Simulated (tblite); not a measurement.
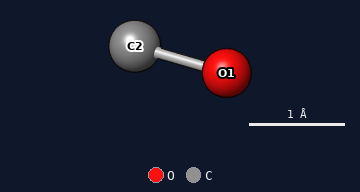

The structure (ball-and-stick view, seen at a tilt; atoms are numbered from 1 in the order of the input). Bond lengths as drawn: C–O 1.13 Å.

**Run report: CO, frequency calculation**

The run: frequency calculation of CO. Method and program: GFN2-xTB harmonic vibrations, gas phase (tblite 0.8.0).

The input:
```
{"job": {"kind": "ir", "xc": "GFN2-xTB", "basis": "xTB"}, "charge": 0, "multiplicity": 1}
O     -0.670042     1.111527     0.003459
C     -0.426823     0.011317    -0.031836
```

The first line tells a small driver script what to run in tblite; the rest is the geometry in Å.

Machine: 1 CPU thread, shared host.

Command:
```bash
OMP_NUM_THREADS=1 python <driver script> task.json out
```

Output:
```
mode    cm-1     km/mol
  1    2223.1     26.97
ZPE 13.297  H(298)-E 21.974  G(298)-E -36.937 kJ/mol  S 197.59 J/(mol K)
```

Summary:

- outcome: converged
- total energy: −166.5840 eV
- zero-point energy: 3.1780 kcal/mol
- peak memory: 0.39 GiB

Cost: a run of the GFN2-xTB harmonic vibrations calculation behind this (2 atoms in its input) took 0.05 s of wall time on one thread of Arm Neoverse V1. The machine was shared with other jobs, which can slow a run.
